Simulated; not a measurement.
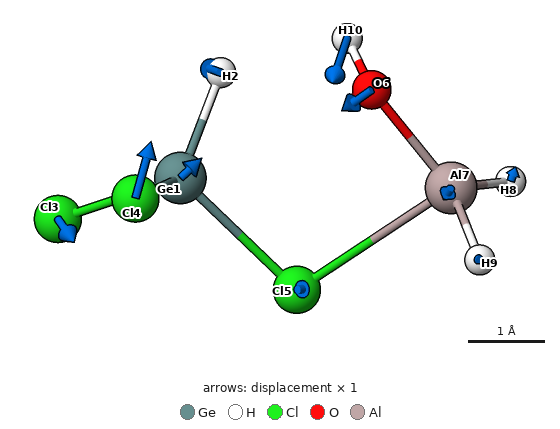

This is a relaxation of AlGeH$_{4}$OCl$_{3}$. The starting structure is drawn; blue arrows show the displacements, at their true length. The two geometries are superimposed by the best rigid fit.

Style: ball-and-stick. Shown face on.

The run was meant to prepare an end point of a later path (reaction) calculation, from a guessed geometry; whether the relaxed structure still is that end point isn't judged here.

Computed with an electronic-structure code, RKS PBE0/def2-SVP. Set-up: no spin polarisation; force threshold 0.03 eV/Å; at most 50 steps.

**Atoms of which element are displaced furthest, and by how much?**

Hydrogen: up to 1.35 Å, against 0.80 Å for chlorine.

**Describe the change and its energy.**

H10 moves most after the best rigid fit: 1.35 Å. Largest moves by element: H 1.35 Å, Cl 0.80 Å, O 0.59 Å, Ge 0.41 Å, Al 0.28 Å. Among the contacts that change: Ge1–O6 2.964 → 2.069 Å, Cl5–Al7 2.646 → 2.358 Å, Ge1–Cl5 2.197 → 2.347 Å, O6–Al7 1.739 → 1.836 Å. New bonds form, among them: Ge1–O6 (2.96 → 2.07 Å). Among the angles between lasting bonds that change: Cl3–Ge1–Cl5 104.0° → 89.5°, Cl4–Ge1–Cl5 108.1° → 121.9°, Cl5–Al7–H8 95.5° → 106.5°. Among other motions, torsion angles change about O6–Al7 by about 145°. Over 23 accepted moves (27 points after the start) the energy falls by 0.422 eV. Largest force component: 0.99 eV/Å at the start, 0.027 eV/Å at the end. The line search rejected the trial steps at points 10, 17, 21, 26 of the run, counted from 0. The run took 88 s on 4 threads of Arm Neoverse V2, on a shared host, peak memory 0.42 GiB.
